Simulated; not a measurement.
# C₂H₅BLi (charge −1): what the fields show

```xyz
9

C     0.2238   -1.4118    1.1720
C     0.5898   -0.2675    0.9133
B     1.0050    1.1648    0.3980
Li    0.1886    0.0066   -1.3156
H     1.8374    1.0208   -0.5148
H     0.0018    1.6996   -0.1067
H     1.4669    1.8922    1.2679
H    -0.0894   -2.4074    1.4205
H    -0.3599   -0.5375   -2.8494
```

Geometry: r2SCAN-D4/def2-SVPD.

Level of theory: isolated molecule in a Gaussian basis; Kohn-Sham density functional theory, functional PBE0.

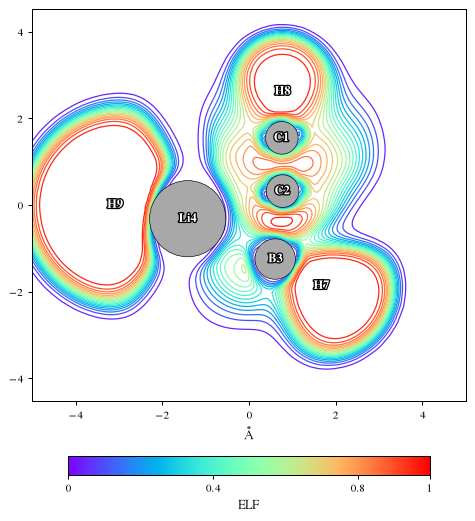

Figure 1. ELF on the plane of atoms C2, B3 and Li4. Grey discs cover the atomic cores.

### Describe what can be read from this map.

The plane passes through C, B, Li and H nuclei.
C–C (1.23 Å): the ELF peaks at about 0.85 between the atoms: a short, multiple covalent bond.
C–B (1.58 Å): the ELF peaks at about 0.95 between the atoms, as expected for a shared electron pair.
Li–B (2.22 Å): the ELF is about 0.30 at the midpoint.
C–Li (2.28 Å): the ELF peaks at about 0.75 in the valence shell of C, 0.7 Å from its nucleus, and is about 0.45 at the midpoint.
C–H (1.07 Å): the ELF climbs to about 1 towards the hydrogen, as it does in any bond to H: a covalent bond by its length.

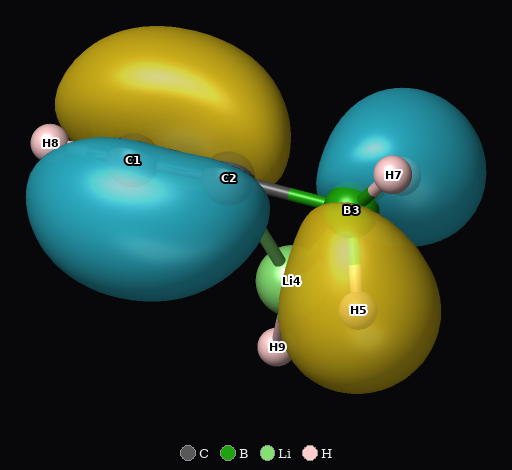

Figure 2. The HOMO−1 at ±0.08 Å⁻³ᐟ² (yellow and cyan are the two phases), seen at an oblique angle.

### What is the character of this orbital?

Its weight (Hirshfeld) is mainly on C1 (about 35 %), C2 (about 25 %), B3 (about 15 %), H5 (about 10 %) and H6 (about 10 %). Its energy is −3.25 eV.

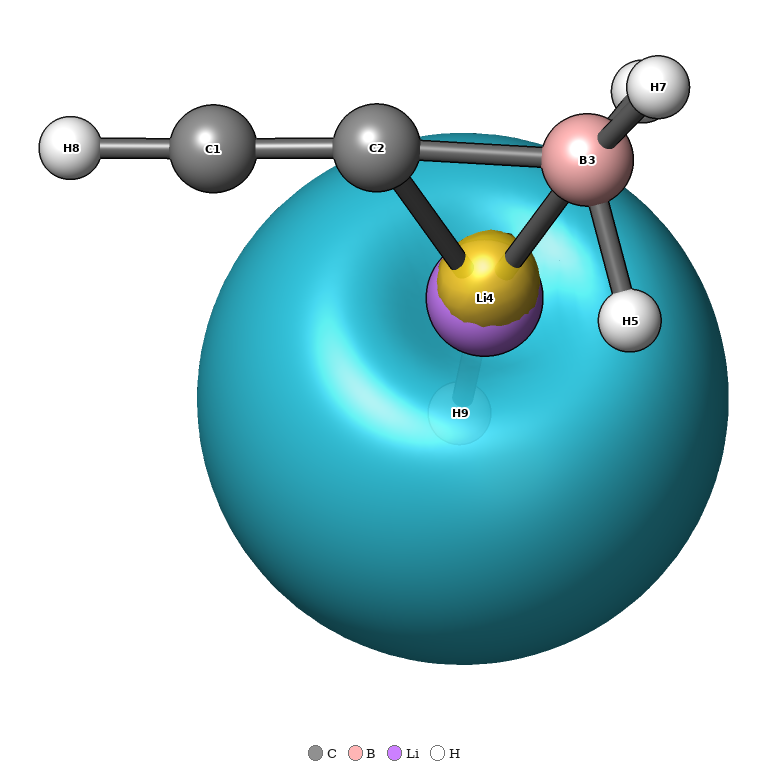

Figure 3. The HOMO at ±0.06 Å⁻³ᐟ² (yellow and cyan are the two phases), seen at an oblique angle.

### Describe this orbital and give its energy.

By Hirshfeld shares it lies mainly on H9 (about 70 %) and Li4 (about 25 %). Its energy is −1.18 eV.

The run behind this (9 atoms in its input) took 2.5 s on 2 threads of Intel Xeon 6975P-C (Granite Rapids). The command was `dft run input.yaml --threads 2 --pin off --max-ram 4350MiB --events-out events.jsonl --progress --plain --runs-dir runs`. The host was shared, and the program was a development build.
